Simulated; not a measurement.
# Changing one interface of ZrN/WS2/TaN, part 6 of 8

Aim: how does a layer inserted at one face change the conductance of ZrN/WS2/TaN? The lower electrode is ZrN rock salt(111), the upper one TaN rock salt(111); the barrier is WS2 3R layers (two layers in the relaxed core). In the first transport cell, after relaxation, the nearest pair of electrode and barrier is N–S at 3.37 Å, at a slant, too long for a bond, at the lower face and Ta–S at 2.66 Å, at a slant, at the upper one. A gap without bonds adds to the barrier. Added layers are forced onto the same net, whatever their own spacing. All share a net of side 3.253 Å, which strains the lower electrode by +0.0 %, the upper one by +4.1 % and the barrier by +2.6 %, against typed lattice constants near PBE's. The first steps treat the bulk electrodes alone.

PBE+D3(BJ) DFT, plane waves, PAW files (the session's first sound run).

So far, transmission at the Fermi level (a spin, zone mean): step 5 (the open system: T(E), inserted clean, atomic planes in the barrier 6) 0.0147; step 6 (conductance, inserted clean, atomic planes in the barrier 6) 0.00393. Also channels of the lower lead: step 5 1.38; step 6 1.37.

**8. The open system: T(E), inserted 2 monolayer of Ta at the left face, gap between the electrodes 16.17 Å**

This step: PBE DFT, plane waves, PAW files; ballistic transmission by layer matching between semi-infinite leads.

System of this step: ZrN/2 monolayer of Ta/WS2/TaN. The cell holds 38 atoms: 15 N, 7 Zr, 10 Ta, 4 S and 2 W. Cell: a = 3.253 Å, b = 3.253 Å, c = 65.145 Å, α = 90.0°, β = 90.0°, γ = 120.0°. Regions: left electrode, 15 atoms (8 N and 7 Zr); barrier, 8 atoms (2 Ta, 4 S and 2 W); right electrode, 15 atoms (8 Ta and 7 N). Vacuum lies along c.

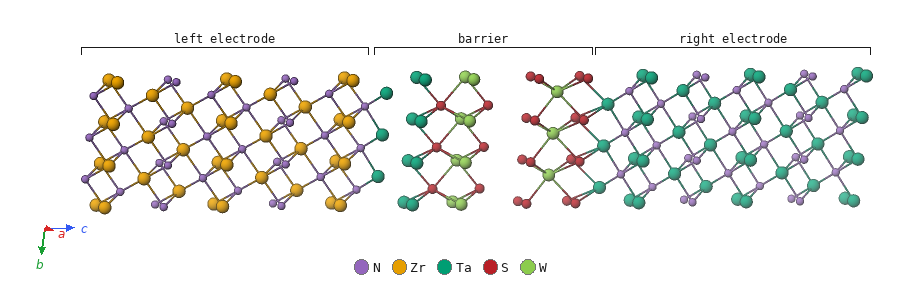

The cell of this step (nitrogen purple, zirconium orange, tantalum teal, sulfur red, tungsten green). Bonds to atoms that aren't drawn are left out. 1×3×1 cells are drawn. Some periodic images of atoms are drawn too.

A wide window again for the changed junction, to set beside the clean one.

Contents of input.yaml:

```yaml
crystal:
  lattice:
    - [3.253, 0.0, 0.0]
    - [-1.6265, 2.8171806385, 0.0]
    - [0.0, 0.0, 65.1451630705]
  atoms:
    - { symbol: "N", position: [0.66666667, 0.33333333, 0.1074523368] }
    - { symbol: Zr, position: [0.0, 0.0, 0.1275005771] }
    - { symbol: "N", position: [0.33333333, 0.66666667, 0.1475488175] }
    - { symbol: Zr, position: [0.66666667, 0.33333333, 0.1675970579] }
    - { symbol: "N", position: [0.0, 0.0, 0.1876452983] }
    - { symbol: Zr, position: [0.33333333, 0.66666667, 0.2076935387] }
    - { symbol: "N", position: [0.66666667, 0.33333333, 0.2277417791] }
    - { symbol: Zr, position: [0.0, 0.0, 0.2477900195] }
    - { symbol: "N", position: [0.33333333, 0.66666667, 0.2678382599] }
    - { symbol: Zr, position: [0.66666667, 0.33333333, 0.2878865003] }
    - { symbol: "N", position: [0.0, 0.0, 0.3079347407] }
    - { symbol: Zr, position: [0.33333333, 0.66666667, 0.3279829811] }
    - { symbol: "N", position: [0.66666667, 0.33333333, 0.3480312215] }
    - { symbol: Zr, position: [0.0, 0.0, 0.3680794619] }
    - { symbol: "N", position: [0.33333333, 0.66666667, 0.388957999] }
    - { symbol: Ta, position: [0.66666667, 0.33333333, 0.4067435049] }
    - { symbol: Ta, position: [0.0, 0.0, 0.4418974763] }
    - { symbol: S, position: [0.33333333, 0.66666667, 0.4666191699] }
    - { symbol: W, position: [0.0, 0.0, 0.4915432825] }
    - { symbol: S, position: [0.33333333, 0.66666667, 0.514796473] }
    - { symbol: S, position: [0.0, 0.0, 0.5582319021] }
    - { symbol: W, position: [0.66666667, 0.33333333, 0.5811182667] }
    - { symbol: S, position: [0.0, 0.0, 0.6082874647] }
    - { symbol: Ta, position: [0.33333333, 0.66666667, 0.6371971293] }
    - { symbol: "N", position: [0.66666667, 0.33333333, 0.654738404] }
    - { symbol: Ta, position: [0.0, 0.0, 0.6730314239] }
    - { symbol: "N", position: [0.33333333, 0.66666667, 0.6913244439] }
    - { symbol: Ta, position: [0.66666667, 0.33333333, 0.7096174638] }
    - { symbol: "N", position: [0.0, 0.0, 0.7279104837] }
    - { symbol: Ta, position: [0.33333333, 0.66666667, 0.7462035037] }
    - { symbol: "N", position: [0.66666667, 0.33333333, 0.7644965236] }
    - { symbol: Ta, position: [0.0, 0.0, 0.7827895436] }
    - { symbol: "N", position: [0.33333333, 0.66666667, 0.8010825635] }
    - { symbol: Ta, position: [0.66666667, 0.33333333, 0.8193755835] }
    - { symbol: "N", position: [0.0, 0.0, 0.8376686034] }
    - { symbol: Ta, position: [0.33333333, 0.66666667, 0.8559616234] }
    - { symbol: "N", position: [0.66666667, 0.33333333, 0.8742546433] }
    - { symbol: Ta, position: [0.0, 0.0, 0.8925476632] }
kpoints:
  mp_grid: { grid: [12, 12, 1] }
scf:
  occupations: { method: fermi_dirac, width: 0.1 }
  max_iter: 150
hamiltonian:
  xc: pbe
output:
  transmission:
    kmesh: [12, 12]
    e_range: [-2.5, 2.5]
    de: 0.1
    leads: [[6, 8], [30, 32]]
  dos: { projected: true, e_range: [-6, 5], de: 0.05 }
  write_potential: true
  write_density: true
  volumetric_format: npy
  elf: true
```

Started as:

```bash
$ dft run input.yaml --threads 4 --pin off --max-ram 10240MiB --backend cpu --events-out ev --progress --plain --runs-dir out
```

Numbers of over 12 decimals in the logs are rounded to 6 here.

The program printed:

```text
[...]
Crystal: 38 atoms, lattice volume = 597.009 Å³
Basis set: ecut = 420 eV, 11893 PW (Γ)
Bands: 209, of which v1, the nominal top of the filled ones, is band 171 counted from 1 (170 counted from 0)
Symmetry: 6 space group operations
[...]
k-points: 19 of 144 (time reversal used)
[...]
SCF iter   1: F=—  HF=-158785.667296 eV  |F-HF|=—  |Δ(HF+E_count)|=         —  Δρ=2.35e-2  dr2=7.48e2  ethr=1.77e-3  ⟨swp⟩=7.8  Hψ=19100  notcnv=0
[...]
SCF iter  12: F=-158783.133744 eV  HF=-158783.133744 eV  |F-HF|=2.24e-8  |Δ(HF+E_count)|=   7.01e-9  Δρ=9.12e-7  dr2=2.48e-8  ethr=2.93e-11  ⟨swp⟩=17.8  Hψ=12589  notcnv=0
SCF 1 converged in 12 iterations: F = -158783.133744 eV  dr2 = 2.48e-8
[...]
transmission: 135 of 1349 steps passed
transmission: 270 of 1349 steps passed
[...]
transmission: 1349 of 1349 steps passed
[...]
SCF converged after 12 iterations
Free energy (F): -158783.133744 eV
[...]
Internal energy: -158782.528961 eV  (E = F + TS)
E sigma→0 (E₀):  -158782.831352 eV
Entropy (-TS):   -0.604782 eV (-15.915 meV/atom)
Fermi energy:    13.255197 eV
[...]
--- Band table (eV; the first three rows and the last of 19) ---
  k-point 0: bands = [... 167 lower, 12.6139, 12.7762, 12.7762, 12.8527, 12.8989, 12.8989, 12.9706, 13.0239, ... 34 higher]
  k-point 1: bands = [... 167 lower, 12.6829, 12.7282, 12.7625, 12.8337, 12.8788, 12.9098, 13.0557, 13.0675, ... 34 higher]
  k-point 2: bands = [... 167 lower, 12.6740, 12.8068, 12.8341, 12.9372, 12.9983, 13.0871, 13.1250, 13.1389, ... 34 higher]
  k-point 18: bands = [... 167 lower, 13.3139, 13.3490, 13.5029, 13.5889, 13.6974, 13.8416, 13.8506, 13.9269, ... 34 higher]
--- Transmission ---
  basis      : 85 plane waves across, 71 finite elements along
  points     : 19, standing for a mesh of 12 x 12
[...]
channels       : 1.375000e0 a spin
[...]
slowest decay  : 0.2941 /Å at (0.3333, 0.3333)
[...]
channels       : 2.083333e0 a spin
[...]
junction   : crystal 0 to crystal 1, 16.00 to 48.53 Å
    transmission   : 5.246151e-2 a spin
[...]
```

Elapsed: 4 min, on 4 threads of Arm Neoverse V2, shared host; peak memory 4.3 GiB.

Numbers from this step:

```yaml
free_energy: -158783.1337 eV
fermi_energy: 13.26 eV
transmission_at_the_fermi_level_a_spin_zone_mean: 0.05246
channels_of_the_lower_lead: 1.375
channels_of_the_upper_lead: 2.083
potential_step_in_the_lower_lead: 59.5 meV
potential_step_in_the_upper_lead: 26.1 meV
```

One spin. Table of transmission, zone mean by energy, zero at the Fermi level:

```csv
energy (eV),"transmission, zone mean"
-2.50,6.2e-4
-2.20,0.00260
-1.90,0.0584
-1.60,7.8e-4
-1.30,0.00130
-1.00,0.00497
-0.70,0.0154
-0.40,0.0161
-0.10,0.0541
0.00,0.0525
0.10,0.0242
0.40,0.0258
0.70,0.0229
1.00,0.0516
1.30,0.0821
1.60,0.126
1.90,0.352
2.10,0.457
2.20,0.454
2.40,0.426
2.50,0.353
```

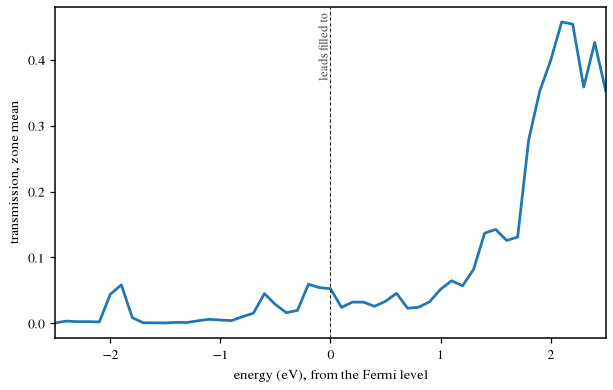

Transmission, zone mean, plotted against energy.

One spin. Open channels, zone mean against energy, zero at the Fermi level:

```csv
energy (eV),lower lead,upper lead
-2.5000,0.188,0.951
-2.3000,0.312,1.08
-2.0000,0.396,1.24
-1.8000,0.396,1.28
-1.5000,0.646,1.37
-1.3000,0.729,1.45
-1.0000,0.812,1.62
-0.8000,0.938,1.75
-0.5000,1.10,1.79
-0.3000,1.20,1.88
0.0000,1.38,2.08
0.2000,1.46,1.92
0.5000,1.58,2.18
0.7000,1.67,2.31
1.0000,1.75,2.68
1.2000,1.71,3.06
1.5000,1.96,3.01
1.7000,1.81,3.26
2.0000,2.06,3.58
2.2000,2.35,3.67
2.5000,2.51,3.74
```

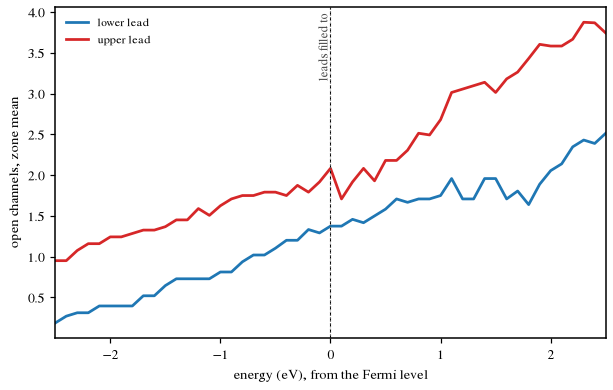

Open channels, zone mean against energy.

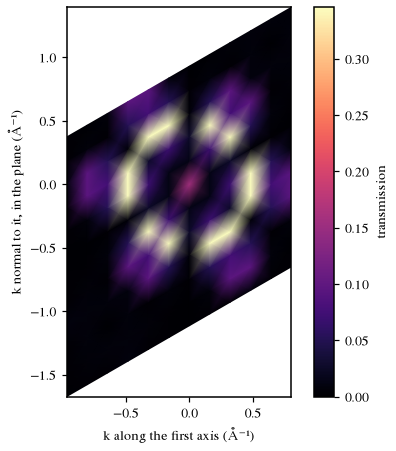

Transmission over k1 and k2. At 0.0000 eV from the Fermi level.

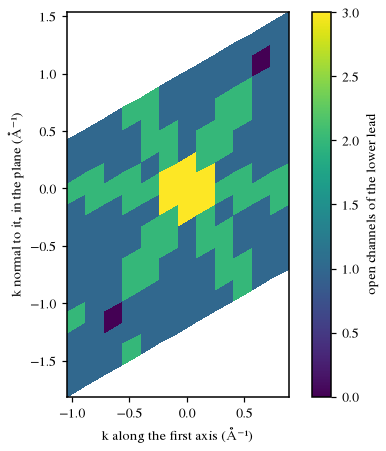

Open channels of the lower lead over k1 and k2. At 0.0000 eV from the Fermi level.

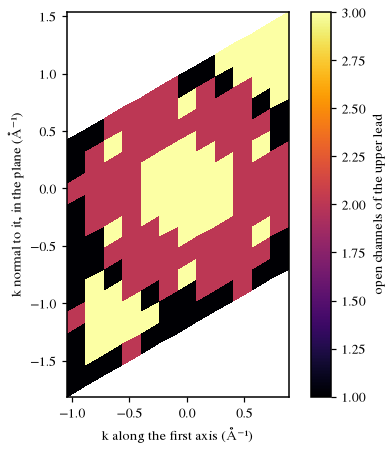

Open channels of the upper lead over k1 and k2. At 0.0000 eV from the Fermi level.

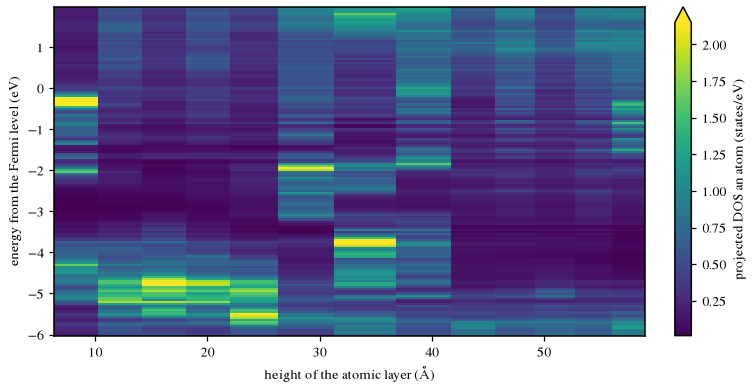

Projected DOS an atom over height of the atomic layer and energy from the Fermi level. Layers: N Zr N Zr N Zr N Zr N Zr N Zr N Zr N Ta Ta S W S S W S Ta N Ta N Ta N Ta N Ta N Ta N Ta N Ta; projections on atoms miss part of the total, and the computed bands can run out at the top of the range; a column is the mean of 3 neighbouring layers, the last of those left over.

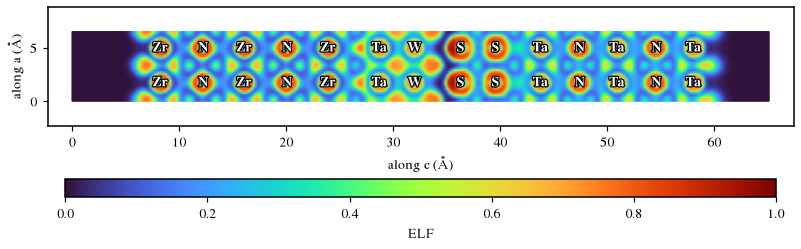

ELF in the ca plane at fractional y = 0.000, with atoms of Zr and N and Ta and W and S within 0.2 Å of it. It is the smooth field of the valence electrons, not physical close to the nuclei. The map starts off the cell's origin, so that atoms lie inside it.

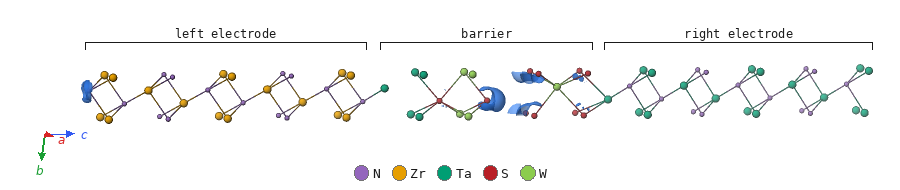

Surface of ELF = 0.85. Bonds to atoms that aren't drawn are left out.

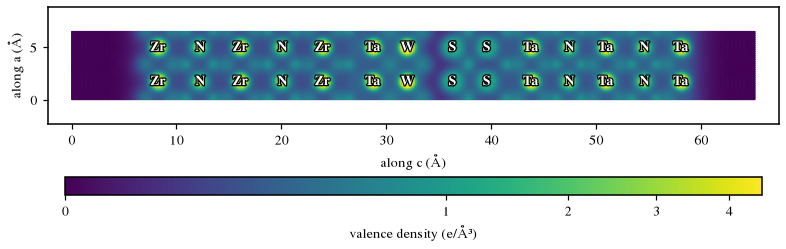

Valence density in the ca plane at fractional y = 0.000, with atoms of Zr and N and Ta and W and S within 0.2 Å of it. It is the smooth field of the valence electrons, not physical close to the nuclei. The map starts off the cell's origin, so that atoms lie inside it. The colour scale is stretched toward low values.

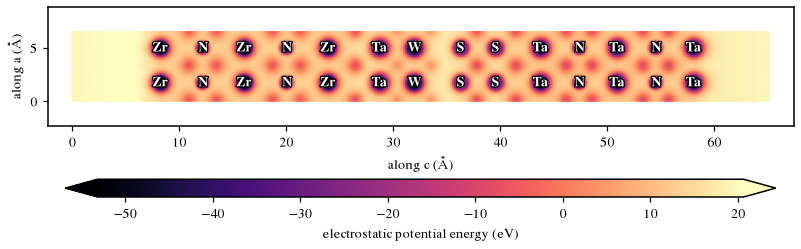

Electrostatic potential energy in the ca plane at fractional y = 0.000, with atoms of Zr and N and Ta and W and S within 0.2 Å of it. With pseudopotentials it is smooth inside the atoms' cores, unlike the true potential. The map starts off the cell's origin, so that atoms lie inside it.

At the Fermi level the transmission is 0.052, as a zone mean for one spin on this coarse mesh. In the worse lead the potential repeats within 60 meV, which the program flags as too much for a lead, so G carries that doubt.

**9. Conductance, inserted 2 monolayer of Ta at the left face, gap between the electrodes 16.17 Å**

The conductance of the changed junction, on the mesh and energies of the first conductance run.

input.yaml: that of step 8 with these lines changed.

```diff
@@ -53,10 +53,5 @@
   transmission:
-    kmesh: [12, 12]
-    e_range: [-2.5, 2.5]
-    de: 0.1
+    kmesh: [30, 30]
+    e_range: [-0.26, 0.27]
+    de: 0.0375
     leads: [[6, 8], [30, 32]]
-  dos: { projected: true, e_range: [-6, 5], de: 0.05 }
-  write_potential: true
-  write_density: true
-  volumetric_format: npy
-  elf: true
```

The program printed:

```text
[...]
Crystal: 38 atoms, lattice volume = 597.009 Å³
Basis set: ecut = 420 eV, 11893 PW (Γ)
Bands: 209, of which v1, the nominal top of the filled ones, is band 171 counted from 1 (170 counted from 0)
Symmetry: 6 space group operations
[...]
k-points: 19 of 144 (time reversal used)
[...]
SCF iter   1: F=—  HF=-158785.667296 eV  |F-HF|=—  |Δ(HF+E_count)|=         —  Δρ=2.35e-2  dr2=7.48e2  ethr=1.77e-3  ⟨swp⟩=7.8  Hψ=19100  notcnv=0
[...]
SCF iter  12: F=-158783.133744 eV  HF=-158783.133744 eV  |F-HF|=2.24e-8  |Δ(HF+E_count)|=   7.01e-9  Δρ=9.12e-7  dr2=2.48e-8  ethr=2.93e-11  ⟨swp⟩=17.8  Hψ=12589  notcnv=0
SCF 1 converged in 12 iterations: F = -158783.133744 eV  dr2 = 2.48e-8
[...]
transmission: 557 of 5551 steps passed
transmission: 1114 of 5551 steps passed
[...]
transmission: 5551 of 5551 steps passed
SCF converged after 12 iterations
Free energy (F): -158783.133744 eV
[...]
Internal energy: -158782.528961 eV  (E = F + TS)
E sigma→0 (E₀):  -158782.831352 eV
Entropy (-TS):   -0.604782 eV (-15.915 meV/atom)
Fermi energy:    13.255197 eV
[...]
--- Band table (eV; the first three rows and the last of 19) ---
  k-point 0: bands = [... 167 lower, 12.6139, 12.7762, 12.7762, 12.8527, 12.8989, 12.8989, 12.9706, 13.0239, ... 34 higher]
  k-point 1: bands = [... 167 lower, 12.6829, 12.7282, 12.7625, 12.8337, 12.8788, 12.9098, 13.0557, 13.0675, ... 34 higher]
  k-point 2: bands = [... 167 lower, 12.6740, 12.8068, 12.8341, 12.9372, 12.9983, 13.0871, 13.1250, 13.1389, ... 34 higher]
  k-point 18: bands = [... 167 lower, 13.3139, 13.3490, 13.5029, 13.5889, 13.6974, 13.8416, 13.8506, 13.9269, ... 34 higher]
--- Transmission ---
  basis      : 85 plane waves across, 61 finite elements along
  points     : 91, standing for a mesh of 30 x 30
[...]
filled         : 22.4 meV under the level at which it is neutral
    channels       : 1.373333e0 a spin
[...]
slowest decay  : 0.2934 /Å at (0.3333, 0.3333)
[...]
filled         : 3.1 meV over the level at which it is neutral
    channels       : 1.840000e0 a spin
[...]
junction   : crystal 0 to crystal 1, 16.00 to 48.53 Å
    transmission   : 6.107863e-2 a spin
[...]
resistance     : 2.0388e-2 Ω µm² beyond half of each lead's own
```

The job ended after 4.6 min (4 threads; peak memory 3.6 GiB).

This step gave:

```
transmission at the Fermi level (a spin, zone mean) : 0.06108
channels of the lower lead                          : 1.373
channels of the upper lead                          : 1.84
junction conductance                                : 4.73e13 S/m²
error estimates by source, in the log's order       : 0.8, 0, 15.1, 88.9, 1.3 %
resistance-area product beyond the leads            : 0.02039 Ω um²
```

One spin. Transmission, zone mean against energy, zero at the Fermi level:

| energy (eV) | transmission, zone mean |
| --- | --- |
| -0.260 | 0.0458 |
| -0.223 | 0.0377 |
| -0.185 | 0.0440 |
| -0.147 | 0.0546 |
| -0.110 | 0.0434 |
| -0.072 | 0.0548 |
| -0.035 | 0.0554 |
| 0.003 | 0.0611 |
| 0.040 | 0.0509 |
| 0.077 | 0.0504 |
| 0.115 | 0.0470 |
| 0.152 | 0.0433 |
| 0.190 | 0.0441 |
| 0.228 | 0.0416 |
| 0.265 | 0.0402 |

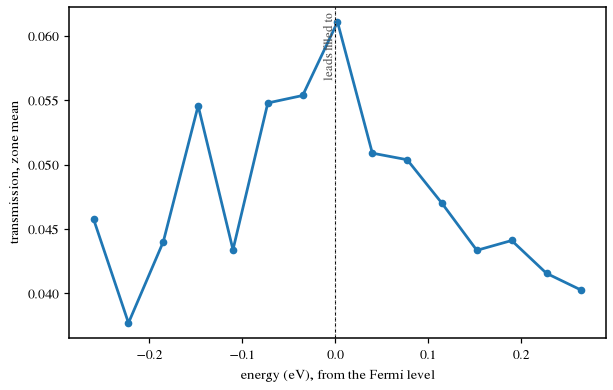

Transmission, zone mean, plotted against energy.

One spin. Open channels, zone mean against energy, zero at the Fermi level:

| energy (eV) | lower lead | upper lead |
| --- | --- | --- |
| -0.260 | 1.23 | 1.9 |
| -0.223 | 1.27 | 1.85 |
| -0.185 | 1.28 | 1.85 |
| -0.147 | 1.27 | 1.82 |
| -0.110 | 1.28 | 1.82 |
| -0.072 | 1.31 | 1.82 |
| -0.035 | 1.34 | 1.8 |
| 0.003 | 1.37 | 1.84 |
| 0.040 | 1.39 | 1.91 |
| 0.077 | 1.41 | 1.94 |
| 0.115 | 1.43 | 1.95 |
| 0.152 | 1.43 | 1.95 |
| 0.190 | 1.45 | 1.93 |
| 0.228 | 1.47 | 1.92 |
| 0.265 | 1.5 | 2 |

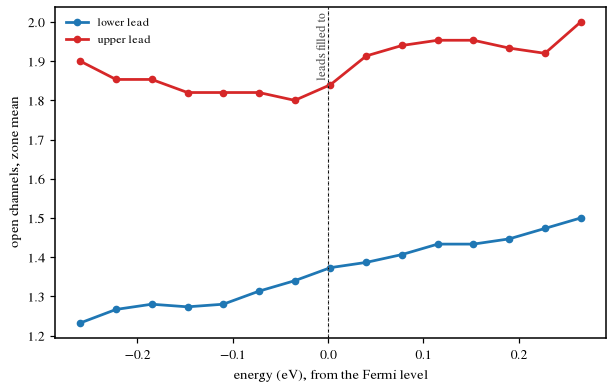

Open channels, zone mean, plotted against energy.

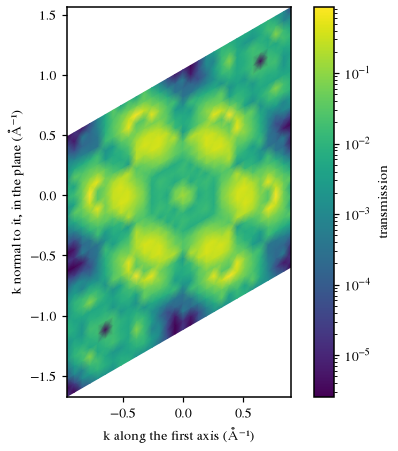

Transmission over k1 and k2. At 0.0025 eV from the Fermi level; zeros and values more than six decades under the largest are shown at that floor.

G = 4.7e13 S/m² (1/G = 0.0211 Ω µm²), 9.6 times the clean junction. The largest error estimate is 89 %, from the leads' potential steps. In the worse lead the potential repeats within 60 meV, which the program flags as too much for a lead, so G carries that doubt.

(Continued in part 7 of 8.)

[Logs are printed without paths, hosts, clocks, repeated set-up lines and the standing remarks that a program may print on its own settings, such as how far it seeks lower states.]

[Hosts, paths, dates, database ids (printed as entryN), source tags and the programs' standing remarks are cut or masked in the printed files.]
